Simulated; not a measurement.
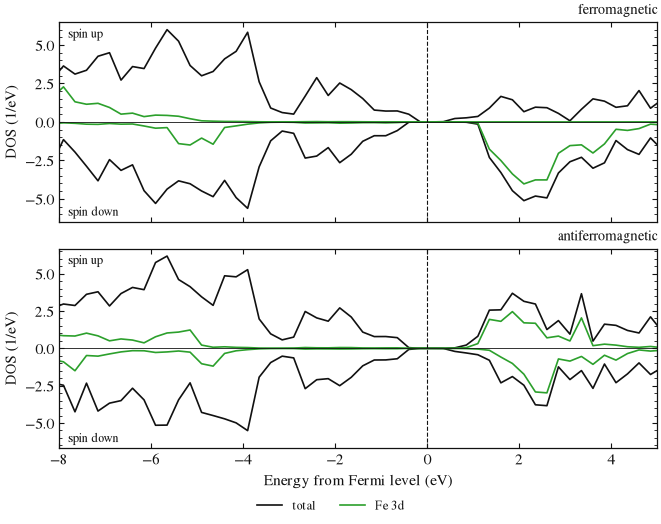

Spin-resolved densities of states of FeCuSeF, space group P1 (No. 1), 8 atoms in the cell, a cell with substituted atoms, in two magnetic states on the same cell (spin down negative; each from its own Fermi level). DFT with r2SCAN, PAW plane waves, Ueff = 2.6 eV on Cu d; Ueff = 6.17 eV on Fe d, spin-polarised, 5×5×3 k mesh, Fermi-Dirac smearing of 0.1 eV.

Question: How does the magnetic order change the electronic structure?

Answer: Ferromagnetic: net moment 8.0 μB, local moments 8.0 μB in all, gap 0.40 eV; antiferromagnetic: net moment 0.0 μB, local moments 7.9 μB in all, gap 0.72 eV.

Question: Which of these states is lowest in energy?

Answer: The two lowest lie within 1 meV an atom, the antiferromagnetic one lower, which is too close to call at this level.

The structure was built from a prototype or by substitution, so it need not be a known phase.

Run times: of two timed runs behind this (inputs of 8 atoms), the shorter needed 7.5 min of wall time and the longer 9.9 min, on one thread (processor not recorded). The program was a development build.
